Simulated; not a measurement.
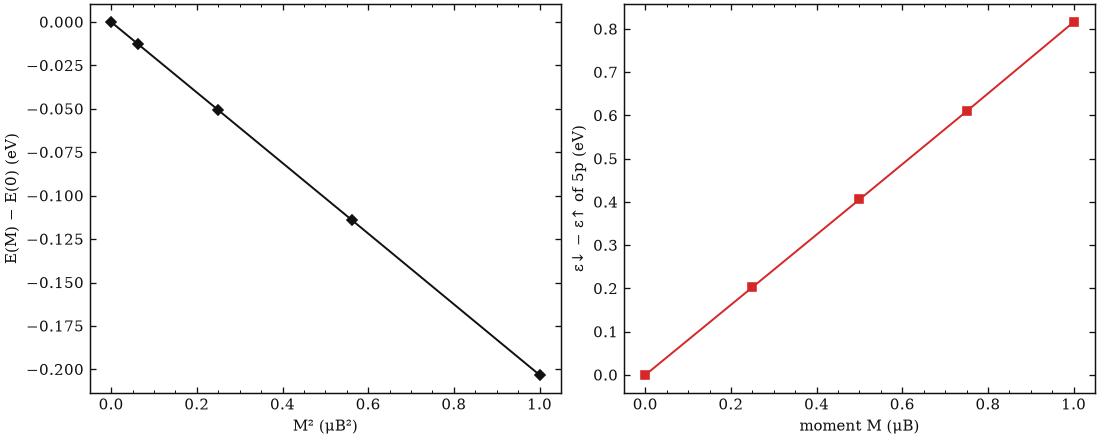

For Sn⁺ in [Kr] 4d10 5s2 5p1, the spin moment of the 5p shell is fixed at a series of values. Computed with the in-house radial solver: non-relativistic Kohn-Sham, PBE, spin-polarised, spherical densities, point nucleus. The plot shows the energy and the exchange splitting.

Q: Describe both curves.

A: The energy falls with the moment, to −0.203 eV at M = 1 μB, the largest moment run; with one electron or hole in the shell the exact energy would hardly depend on M, so most of the fall is the functional's fractional-spin error. A fit E = −I M²/4 gives an exchange integral I of about 0.81 eV, and the exchange splitting grows nearly in proportion to M, to 0.816 eV (0.82 eV per μB).

Run times: 5 timed runs behind this needed 0.2 s of wall time each, on one thread (processor not recorded).
